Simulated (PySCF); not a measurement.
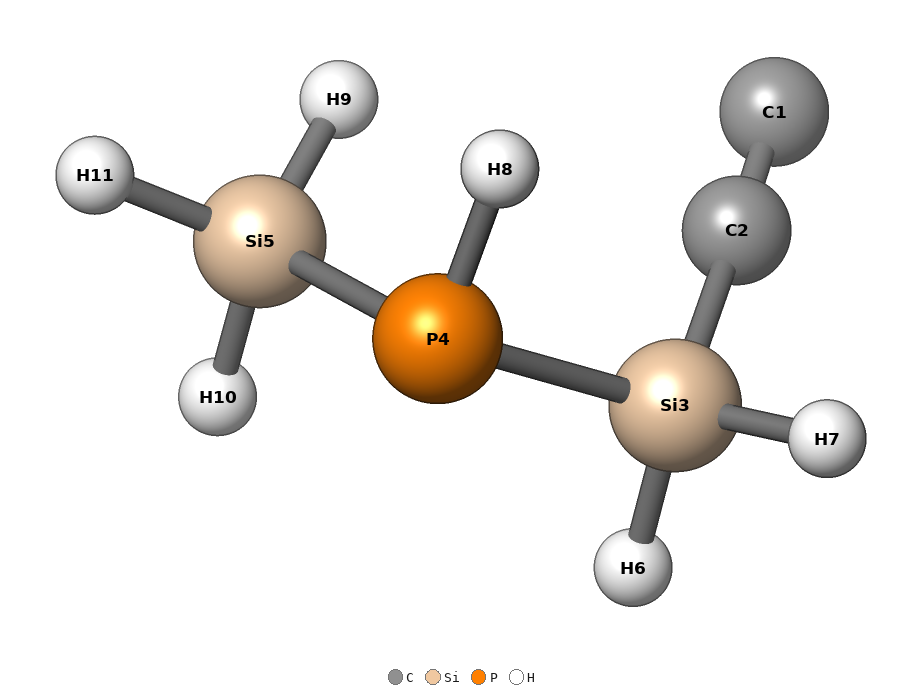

State: neutral, doublet. Computed geometry: PBE0-D3(BJ)/def2-SVP optimisation. No frequency run is at hand to confirm it as a minimum. Method: UKS B3LYP, IGLO-III on C P Si, pcH-1 on H, non-relativistic (PySCF 2.14.0).

Give the isotropic hyperfine couplings (Fermi-contact term alone) of C1, C2, Si3, P4, Si5, H6, H7, H8, H9, H10, H11.

```
atom  isotope  a_iso (MHz)
  C1      13C        874.3
  C2      13C        111.5
 Si3     29Si         −5.0
  P4      31P         17.4
 Si5     29Si         −1.7
  H6       1H         −7.6
  H7       1H         −5.7
  H8       1H          1.2
  H9       1H          0.0
 H10       1H          0.2
 H11       1H         −0.3
```

Time and hardware: the PySCF run behind this (11 atoms in its input) took 56 s on one thread (processor not recorded).
